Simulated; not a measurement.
# Stretching the linear Ru chain

Wanted: energy, moment and open channels of the linear Ru chain from 12 % compression to 30 % stretch.

Calculated with an electronic-structure code; DFT LDA, plane waves, PAW; relaxation of a chain's period, in the first sound run; inputs show where later runs differ.

## Step 1: The starting structure

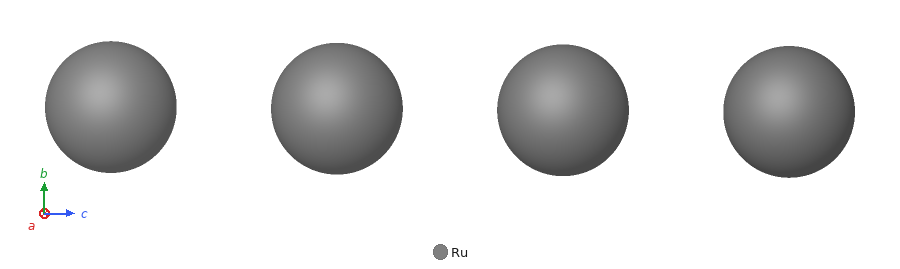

The cell as given, from the side, with the c axis across the page (ruthenium grey). 1×1×3 cells are drawn. Some periodic images of atoms are drawn too.

The cell holds 1 atom: 1 Ru. Cell: a = 7.500 Å, b = 7.500 Å, c = 2.716 Å, α = 90.0°, β = 90.0°, γ = 90.0°. Vacuum lies along a and b. The structure's axis is c.

## Step 2: The relaxed wire

Band widths follow the bond lengths, so the chain is relaxed first. The atoms and the third cell vector are free; the box across stays fixed as vacuum. Moments are seeded so that a magnetic state can form if it lies lower. A Fermi-Dirac smearing is set since the result may be a metal. The pressure printed is a third of the stress's trace over the whole box, vacuum included; only the stress along the axis is relaxed.

input.yaml reads:

```yaml
crystal:
  lattice:
    - [7.5, 0.0, 0.0]
    - [0.0, 7.5, 0.0]
    - [0.0, 0.0, 2.7156]
  atoms:
    - { symbol: Ru, position: [0.5, 0.5, 0.0], spin: 2.0 }
magnetization:
  spin_polarized: true
kpoints:
  mp_grid: { grid: [1, 1, 30] }
scf:
  occupations: { method: fermi_dirac, width: 0.05 }
hamiltonian:
  xc: lda
relax:
  cell: { fix: [a, b, alpha, beta, gamma] }
  max_steps: 60
```

Command:

```console
> dft run input.yaml --threads 4 --pin off --max-ram 8192MiB --backend cpu --events-out ev --progress --plain --runs-dir out
```

Numbers of over 12 decimals in the logs are rounded to 6 here.

Log:

```text
Engine: dft, aarch64-unknown-linux-gnu
Pseudopotentials: kind: paw
Pseudopotential: Ru, paw, valence charge 16, recommended cutoff 420 eV (normal), Ru.paw
Functional definition: SPW92
  exchange = slater_x
  correlation = pw_c
Crystal: 1 atoms, lattice volume = 152.752 Å³
Basis set: ecut = 420 eV, 3033 PW (Γ)
Bands: 13, of which v1, the nominal top of the filled ones, is band 8 counted from 1 (7 counted from 0)
Symmetry: 16 space group operations
Space group: P4/mmm (ITA 123), of the structure as read, at distance tolerance 5.3e-5 Å
Magnetic group: BNS 123.339 (UNI 999), of the structure as read, at distance tolerance 5.3e-5 Å
k-points: 16 of 30
Non-local potential: Ru, projectors of the file, l = 0: 3, l = 1: 2, l = 2: 2, l = 3: 1
PAW form: soft (Blöchl's): semilocal exchange-correlation on the pseudo side does not see the compensation charge
PAW frozen core: Ru, regenerated for the run's functional, and the local potential with it (the file was generated under x = pbe(κ = 0.804, μ = 0.219515), c = pbe(β = 0.066725))
PAW one-centre angular grid: Ru, 590 points (default); XC on 64 Gauss nodes
Initial density: superposition of atomic densities (neutral atoms: chi_scale 0, normalization atom)
Starting moments: Σ|m| = 2 μB on 1 of 1 site
Initial wavefunctions: pseudopotential atomic-orbital guess
Functional: x = slater, c = lda
iter 1 solved again at ethr=2.51e-3 eV; its pass at ethr=3.10e-3 eV (dr2=4.02e-1 eV) is discarded
SCF iter   1: F=—  HF=-5752.196491 eV  |F-HF|=—  |Δ(HF+E_count)|=         —  Δρ=1.33e-2 (↑1.02e-2 ↓1.33e-2)  dr2=4.10e-1  dr2_m=1.13e-1  M=2.146 μB ∫|m|=2.146 μB  β_m=0.30  ethr=2.51e-3  ⟨swp⟩=1.0  Hψ=2782  notcnv=0
Mixer restart at iter 1: flushing history
preconditioner: auto → LDOS  [metal: Δε(μ)=0.025 eV  Ē_g=4.819 eV  σ=0.050 eV  W_gap=0.12  n_scr=12 (ndim 8)  ℏωp=8.5 eV  f_vac=0.662  D(μ)=5.03/eV (n_scr^D=26)]
spin=Collinear: LDOS preconditioning applied to the charge; magnetization (m = ρ↑ − ρ↓) channel mixes plain (no charge-response kernel on spin).
SCF iter   2: F=—  HF=-5752.093493 eV  |F-HF|=—  |Δ(HF+E_count)|=   1.03e-1  Δρ=8.97e-3 (↑6.45e-3 ↓8.97e-3)  dr2=1.67e-1  dr2_m=5.19e-2  M=2.187 μB ∫|m|=2.187 μB  β_m=0.57  ethr=2.51e-3  ⟨swp⟩=1.5  Hψ=437  notcnv=0
SCF iter   3: F=—  HF=-5752.126745 eV  |F-HF|=—  |Δ(HF+E_count)|=         —  Δρ=1.14e-2 (↑1.14e-2 ↓9.95e-3)  dr2=2.46e-2  dr2_m=1.50e-1  M=2.845 μB ∫|m|=2.845 μB  β_m=0.57  ethr=1.04e-3  ⟨swp⟩=2.1  Hψ=725  notcnv=0
Mixer restart at iter 3: flushing history
SCF iter   4: F=—  HF=-5752.124639 eV  |F-HF|=—  |Δ(HF+E_count)|=   2.11e-3  Δρ=7.19e-3 (↑7.19e-3 ↓6.61e-3)  dr2=7.77e-3  dr2_m=6.31e-2  M=2.995 μB ∫|m|=2.995 μB  β_m=0.79  ethr=1.54e-4  ⟨swp⟩=2.8  Hψ=826  notcnv=0
SCF iter   5: F=—  HF=-5752.125377 eV  |F-HF|=—  |Δ(HF+E_count)|=   7.38e-4  Δρ=1.73e-3 (↑1.29e-3 ↓1.73e-3)  dr2=1.13e-3  dr2_m=3.00e-3  M=3.134 μB ∫|m|=3.134 μB  β_m=0.73  ethr=4.86e-5  ⟨swp⟩=2.0  Hψ=872  notcnv=0  defer=2
SCF iter   6: F=—  HF=-5752.124714 eV  |F-HF|=—  |Δ(HF+E_count)|=   6.63e-4  Δρ=3.38e-4 (↑3.01e-4 ↓3.38e-4)  dr2=5.08e-5  dr2_m=1.35e-4  M=3.123 μB ∫|m|=3.123 μB  β_m=0.86  ethr=7.03e-6  ⟨swp⟩=2.3  Hψ=693  notcnv=0  defer=2
SCF iter   7: F=—  HF=-5752.124762 eV  |F-HF|=—  |Δ(HF+E_count)|=   4.83e-5  Δρ=1.58e-4 (↑1.58e-4 ↓1.39e-4)  dr2=6.79e-6  dr2_m=2.87e-5  M=3.118 μB ∫|m|=3.118 μB  β_m=0.88  ethr=3.18e-7  ⟨swp⟩=2.6  Hψ=674  notcnv=0  defer=2
SCF iter   8: F=—  HF=-5752.124763 eV  |F-HF|=—  |Δ(HF+E_count)|=   1.17e-6  Δρ=2.60e-5 (↑1.15e-5 ↓2.60e-5)  dr2=4.59e-7  dr2_m=3.55e-7  M=3.119 μB ∫|m|=3.119 μB  β_m=0.94  ethr=4.24e-8  ⟨swp⟩=2.7  Hψ=684  notcnv=0  defer=2
SCF iter   9: F=—  HF=-5752.124764 eV  |F-HF|=—  |Δ(HF+E_count)|=   2.65e-7  Δρ=6.37e-6 (↑3.23e-6 ↓6.37e-6)  dr2=9.47e-8  dr2_m=1.53e-8  M=3.119 μB ∫|m|=3.119 μB  β_m=0.88  ethr=2.87e-9  ⟨swp⟩=2.4  Hψ=667  notcnv=0  defer=2
SCF iter  10: F=-5752.124764 eV  HF=-5752.124764 eV  |F-HF|=1.52e-8  |Δ(HF+E_count)|=   1.86e-9  Δρ=2.39e-6 (↑1.43e-6 ↓2.39e-6)  dr2=1.92e-8  dr2_m=1.93e-9  M=3.119 μB ∫|m|=3.119 μB  ethr=5.92e-10  ⟨swp⟩=2.3  Hψ=1434  notcnv=0
SCF 1 converged in 10 iterations: F = -5752.124764 eV  dr2 = 1.92e-8
  greatest PAW one-centre occupation: 1.002 electrons in one spin orbital (limit 2), on the Ru atom at site 0 (counted from 0), in its partial waves of l = 0
relax step   1: F+E_penalty+E_count = -5752.12476366 eV  Δ(F+E_penalty+E_count) = +0.000e0 eV  max|allowed force component| = 0.000e0 eV/Å  Δτ_max = 0.0000 Å  P = -2.045 GPa  Ω = 152.752 Å³  fix = [a, b, alpha, beta, gamma]  reactions: a -0.175, b -0.175 GPa  (10 SCF iters, dr2 threshold 1.00e-7 eV, accepted)
Crystal: 1 atoms, lattice volume = 145.306 Å³
Basis set: ecut = 420 eV, 2857 PW (Γ)
Initial density: handed on by an earlier stage of this run
Starting moments: Σ|m| = 2 μB on 1 of 1 site; this step starts from the density that it was given
Initial wavefunctions: those handed on with the density
iter 1 solved again at ethr=3.76e-4 eV; its pass at ethr=3.10e-3 eV (dr2=6.01e-2 eV) is discarded
SCF iter   1: F=—  HF=-5752.520136 eV  |F-HF|=—  |Δ(HF+E_count)|=         —  Δρ=1.65e-2 (↑1.65e-2 ↓1.10e-2)  dr2=6.03e-2  dr2_m=2.34e-1  M=2.332 μB ∫|m|=2.332 μB  β_m=0.30  ethr=3.76e-4  ⟨swp⟩=1.0  Hψ=3019  notcnv=0
preconditioner: auto → LDOS  [metal: Δε(μ)=0.030 eV  Ē_g=5.158 eV  σ=0.050 eV  W_gap=0.14  n_scr=20 (ndim 8)  ℏωp=8.7 eV  f_vac=0.675  D(μ)=3.83/eV (n_scr^D=20)]
spin=Collinear: LDOS preconditioning applied to the charge; magnetization (m = ρ↑ − ρ↓) channel mixes plain (no charge-response kernel on spin).
SCF iter   2: F=—  HF=-5752.487460 eV  |F-HF|=—  |Δ(HF+E_count)|=   3.27e-2  Δρ=1.19e-2 (↑1.19e-2 ↓8.65e-3)  dr2=2.31e-2  dr2_m=1.32e-1  M=2.286 μB ∫|m|=2.287 μB  β_m=0.65  ethr=3.76e-4  ⟨swp⟩=1.7  Hψ=499  notcnv=0
SCF iter   3: F=—  HF=-5752.466574 eV  |F-HF|=—  |Δ(HF+E_count)|=   2.09e-2  Δρ=2.86e-3 (↑2.86e-3 ↓2.47e-3)  dr2=1.32e-3  dr2_m=8.65e-3  M=2.029 μB ∫|m|=2.029 μB  β_m=0.82  ethr=1.45e-4  ⟨swp⟩=2.7  Hψ=819  notcnv=0
SCF iter   4: F=—  HF=-5752.472066 eV  |F-HF|=—  |Δ(HF+E_count)|=   5.49e-3  Δρ=1.38e-3 (↑1.32e-3 ↓1.38e-3)  dr2=2.61e-4  dr2_m=2.25e-3  M=1.852 μB ∫|m|=1.853 μB  β_m=0.91  ethr=8.24e-6  ⟨swp⟩=2.0  Hψ=762  notcnv=0
SCF iter   5: F=—  HF=-5752.473291 eV  |F-HF|=—  |Δ(HF+E_count)|=   1.22e-3  Δρ=5.24e-4 (↑3.95e-4 ↓5.24e-4)  dr2=9.28e-5  dr2_m=2.41e-4  M=1.692 μB ∫|m|=1.693 μB  β_m=0.92  ethr=1.63e-6  ⟨swp⟩=2.9  Hψ=862  notcnv=0
[...]
relax step   4: F+E_penalty+E_count = -5753.28857222 eV  Δ(F+E_penalty+E_count) = -3.773e-1 eV  max|allowed force component| = 0.000e0 eV/Å  Δτ_max = 0.0000 Å  P = -2.454 GPa  Ω = 130.468 Å³  energy of the carried Pulay correction = +3.073e-4 eV  fix = [a, b, alpha, beta, gamma]  reactions: a -0.186, b -0.186 GPa  (8 SCF iters, dr2 threshold 1.00e-7 eV, accepted)
[...]
relax step   5: F+E_penalty+E_count = -5753.52346893 eV  Δ(F+E_penalty+E_count) = -2.349e-1 eV  max|allowed force component| = 0.000e0 eV/Å  Δτ_max = 0.0000 Å  P = -1.121 GPa  Ω = 123.021 Å³  energy of the carried Pulay correction = +4.181e-4 eV  fix = [a, b, alpha, beta, gamma]  reactions: a -0.188, b -0.188 GPa  (18 SCF iters, dr2 threshold 1.00e-7 eV, accepted)
[...]
relax step   6: F+E_penalty+E_count = -5753.53589028 eV  Δ(F+E_penalty+E_count) = -1.242e-2 eV  max|allowed force component| = 0.000e0 eV/Å  Δτ_max = 0.0000 Å  P = +0.707 GPa  Ω = 118.442 Å³  energy of the carried Pulay correction = +4.886e-4 eV  fix = [a, b, alpha, beta, gamma]  reactions: a -0.191, b -0.191 GPa  (10 SCF iters, dr2 threshold 1.00e-7 eV, accepted)
[...]
relax step   7: F+E_penalty+E_count = -5753.54973828 eV  Δ(F+E_penalty+E_count) = -1.385e-2 eV  max|allowed force component| = 0.000e0 eV/Å  Δτ_max = 0.0000 Å  P = -0.221 GPa  Ω = 120.529 Å³  energy of the carried Pulay correction = +4.563e-4 eV  fix = [a, b, alpha, beta, gamma]  reactions: a -0.190, b -0.190 GPa  (11 SCF iters, dr2 threshold 1.00e-7 eV, accepted)
[...]
relax step   8: F+E_penalty+E_count = -5753.54994793 eV  Δ(F+E_penalty+E_count) = -2.096e-4 eV  max|allowed force component| = 0.000e0 eV/Å  Δτ_max = 0.0000 Å  P = -0.123 GPa  Ω = 120.289 Å³  energy of the carried Pulay correction = +4.600e-4 eV  fix = [a, b, alpha, beta, gamma]  reactions: a -0.190, b -0.190 GPa  (6 SCF iters, dr2 threshold 1.00e-7 eV, accepted)
Initial wavefunctions: pseudopotential atomic-orbital guess (no wavefunctions were taken with the density)
iter 1 solved again at ethr=1.46e-7 eV; its pass at ethr=3.10e-3 eV (dr2=2.33e-5 eV) is discarded
SCF iter   1: F=—  HF=-5753.549250 eV  |F-HF|=—  |Δ(HF+E_count)|=         —  Δρ=8.32e-5 (↑8.31e-5 ↓8.32e-5)  dr2=5.89e-6  dr2_m=2.03e-11  M=0.000 μB ∫|m|=0.000 μB  β_m=0.65  ethr=1.46e-7  ⟨swp⟩=3.7  Hψ=3690  notcnv=0
preconditioner: auto → Resta (q_TF=auto, 1.949 Å⁻¹)  ε∞=2.9  [insulator: Δε(μ)=0.153 eV  Ē_g=6.940 eV  σ=0.050 eV  W_gap=0.64  n_scr=20 (ndim 8)  ℏωp=9.6 eV  f_vac=0.680  D(μ)=2.05/eV (n_scr^D=12)  ε∞_Penn≈2.9  vacuum switching on, ρ_ref=3.5e-3 e/Å³]
spin=Collinear: Resta preconditioning applied to the charge; magnetization (m = ρ↑ − ρ↓) channel mixes plain (no charge-response kernel on spin).
SCF iter   2: F=—  HF=-5753.549251 eV  |F-HF|=—  |Δ(HF+E_count)|=   2.19e-7  Δρ=2.89e-5 (↑2.89e-5 ↓2.88e-5)  dr2=1.32e-6  dr2_m=3.99e-12  M=0.000 μB ∫|m|=0.000 μB  β_m=0.46  ethr=3.68e-8  ⟨swp⟩=3.0  Hψ=715  notcnv=0
SCF iter   3: F=—  HF=-5753.549251 eV  |F-HF|=—  |Δ(HF+E_count)|=   7.00e-7  Δρ=1.86e-5 (↑1.86e-5 ↓1.86e-5)  dr2=2.48e-7  dr2_m=2.88e-12  M=0.000 μB ∫|m|=0.000 μB  β_m=0.68  ethr=8.27e-9  ⟨swp⟩=2.2  Hψ=554  notcnv=0
SCF iter   4: F=—  HF=-5753.549252 eV  |F-HF|=—  |Δ(HF+E_count)|=   1.07e-6  Δρ=3.14e-6 (↑3.14e-6 ↓3.10e-6)  dr2=6.27e-8  dr2_m=7.76e-13  M=0.000 μB ∫|m|=0.000 μB  β_m=0.84  ethr=1.55e-9  ⟨swp⟩=2.1  Hψ=556  notcnv=0
SCF iter   5: F=—  HF=-5753.549253 eV  |F-HF|=—  |Δ(HF+E_count)|=   2.26e-7  Δρ=7.27e-7 (↑7.27e-7 ↓7.08e-7)  dr2=5.16e-9  dr2_m=1.51e-13  M=0.000 μB ∫|m|=0.000 μB  β_m=0.92  ethr=3.92e-10  ⟨swp⟩=2.5  Hψ=648  notcnv=0
SCF iter   6: F=—  HF=-5753.549253 eV  |F-HF|=—  |Δ(HF+E_count)|=   7.97e-9  Δρ=2.14e-7 (↑2.07e-7 ↓2.14e-7)  dr2=2.48e-10  dr2_m=2.04e-14  M=0.000 μB ∫|m|=0.000 μB  β_m=0.96  ethr=3.22e-11  ⟨swp⟩=2.7  Hψ=702  notcnv=0
SCF iter   7: F=—  HF=-5753.549253 eV  |F-HF|=—  |Δ(HF+E_count)|=  7.71e-10  Δρ=4.01e-8 (↑3.57e-8 ↓4.01e-8)  dr2=5.96e-12  dr2_m=9.59e-15  M=0.000 μB ∫|m|=0.000 μB  β_m=0.98  ethr=1.55e-12  ⟨swp⟩=2.5  Hψ=695  notcnv=0
SCF iter   8: F=-5753.549253 eV  HF=-5753.549253 eV  |F-HF|=9.09e-13  |Δ(HF+E_count)|=  4.46e-11  Δρ=4.16e-9 (↑3.47e-9 ↓4.16e-9)  dr2=8.14e-14  dr2_m=2.92e-16  M=0.000 μB ∫|m|=0.000 μB  ethr=1.00e-12  ⟨swp⟩=4.4  Hψ=1663  notcnv=0
the starting moments were not kept: the SCF closed with an absolute magnetisation of 8.9e-8 μB, where they sum to 2 μB in size (1 site). That is at most 0.1 of that sum. Measured as dr2_m measures the in/out step, that magnetisation stands 4.7e-15 eV from none, at or under the dr2_threshold of 1.0e-11 eV: it is no larger than a step whose dr2_m would equal this threshold.
SCF 9 converged in 8 iterations: F = -5753.549253 eV  dr2 = 8.14e-14
relax step   9: F+E_penalty+E_count = -5753.54925254 eV  Δ(F+E_penalty+E_count) = +6.954e-4 eV  max|allowed force component| = 0.000e0 eV/Å  Δτ_max = 0.0000 Å  P = -0.122 GPa  Ω = 120.289 Å³  fix = [a, b, alpha, beta, gamma]  reactions: a -0.189, b -0.189 GPa  stress off target by 1.04e-2 GPa on what of the cell is left free  SCF on the basis re-selected at this cell (its energy is not comparable with the rows above)  (8 SCF iters)
basis re-selected at this cell: Δ(F+E_penalty+E_count) = +6.954e-4 eV, ΔP = +0.001 GPa vs the last step (what re-selecting the basis moved, of the pressure what is left beyond the Pulay correction that the steps carried, after the strain that the cell walked since its last selection, with what the two solves' SCF thresholds leave and, on support functions, any second-order correction that the steps lacked; it is no measure of the basis error at this ecutwfc). The dense FFT grid was sized anew with the basis: this SCF ran on 54×54×15 points, the steps before it on 54×54×20, so part of this shift can come from that change (see relax.cell in the input reference). [rest of the remark cut]
SCF converged after 8 iterations
Magnetization: 0.0000 μB (8.0000 up, 8.0000 down)
Absolute magnetization: 0.0000 μB (∫|ρ↑−ρ↓|, with the PAW one-centre terms)
Spin contamination: 0.0000 ħ² per cell (⟨S²⟩ above its minimum at these occupations)
Per-site moments (μB) at R_I (Å): [(6.268259529857458e-8, 0.882120)]
Free energy (F): -5753.549253 eV
Harris-Foulkes:  -5753.549253 eV  (|F-HF|=9.09e-13)
Internal energy: -5753.531217 eV  (E = F + TS)
E sigma→0 (E₀):  -5753.540235 eV
Entropy (-TS):   -0.018036 eV (-18.036 meV/atom)
Fermi energy:    -2.192628 eV
--- Per-component energies (eV) ---
  E_band       = -450.676447
  E_kinetic    = 516.136832
  E_local      = -4739.995107  (includes V_loc(G=0)·N_el)
  E_nonlocal   = 354.408690
  E_hartree    = 1940.383112
  E_xc         = -185.184181
  E_vxc        = -233.221743  (∫ρ·V_xc dr)
  E_paw        = -3343.955162  (= ΣΔE_a)
  E_vpaw       = -228.771102  (= ΣTr[D̂ρ^β])
  E_aug_tail   = -0.000228  (compensation charges beyond the density's cutoff)
  E_ewald      = -295.896858
  E_core_change = 0.571685  (= ΣΔE_core)
  E_smearing   = -0.018036  (= −TS)
  E_closure    = 0.000000  (closes the sum)
  Σ components = -5753.549253   (vs F -5753.549253, Δ=0.00e0)
--- Forces (eV/Å), atoms counted from 1 ---
  atom   1  Ru    -0.00000000    -0.00000000     0.00000000
  max |Σ_I F_I| component: 1.26e-29 eV/Å
--- Stress (GPa, compression-positive) ---
       -0.188735      -0.000000      -0.000000
       -0.000000      -0.188735      -0.000000
       -0.000000      -0.000000       0.010439
  P = ⅓ Tr σ = -0.1223 GPa (-1.223 kbar)
--- Relaxed structure (8 steps of the walk, 8 accepted, 1 SCFs on fresh bases) ---
  F+E_penalty+E_count = -5753.54925254 eV   max|allowed force component| = 0.000e0 eV/Å   (the final SCF, on the basis selected at the relaxed cell)
  cell:  # Å, volume = 120.2891 Å³
    - [7.5, 0, 0]
    - [0, 7.5, 0]
    - [0, 0, 2.138473]
  atoms:
    - { symbol: Ru, position: [0.5, 0.5, 0.0] }
```

Wall time 12 s (4 threads of Arm Neoverse V1, shared host); peak memory 0.39 GiB.

Relaxation path:

```csv
step,energy less that of the first step (eV),largest force component (eV/Å),pressure (GPa),volume (Å³)
1,0.0000,0.0000,-2.05,152.75
2,-0.3487,0.0000,-3.27,145.31
3,-0.7865,0.0000,-3.15,137.86
4,-1.1638,0.0000,-2.45,130.47
5,-1.3987,0.0000,-1.12,123.02
6,-1.4111,0.0000,0.71,118.44
7,-1.4250,0.0000,-0.22,120.53
8,-1.4252,0.0000,-0.12,120.29
9*,-1.4245,0.0000,-0.12,120.29
```

Relaxation steps marked * repeat the geometry before them on a plane-wave basis chosen anew for their cell, so energy and pressure can jump there.

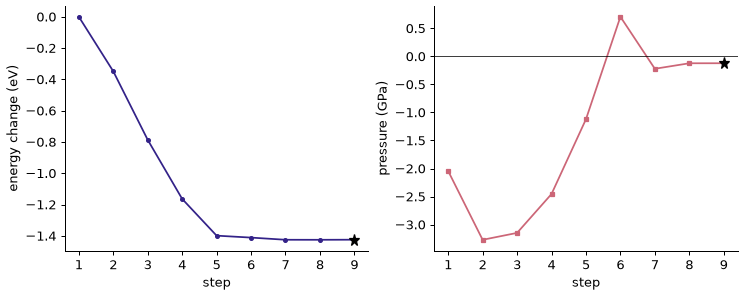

Energy and pressure along the relaxation. Stars mark steps on a basis chosen anew.

```csv
cell as run,before,after,change
c (Å),2.716,2.138,-21.3 %
```

Final coordinates:

```
Ru
1.0
     7.50000    0.00000    0.00000
     0.00000    7.50000    0.00000
     0.00000    0.00000    2.13847
Ru
1
Direct
  0.50000 0.50000 0.00000
```

Numbers from this step:

| Quantity | Value |
| --- | --- |
| energy at zero smearing | -5753.5402 eV |
| cell length along the wire | 2.138 Å |

The cell's length comes to 2.138 Å with no moment. That is -21 % against the start, more than a small adjustment.

The cell shrank by 21.3 % in its periodic edges.

[end of part 1 of 3]

[Logs are printed without paths, hosts, clocks, repeated set-up lines and the standing remarks that a program may print on its own settings, such as how far it seeks lower states.]

[Hosts, paths, dates, database ids (printed as entryN), source tags and the programs' standing remarks are cut or masked in the printed files.]
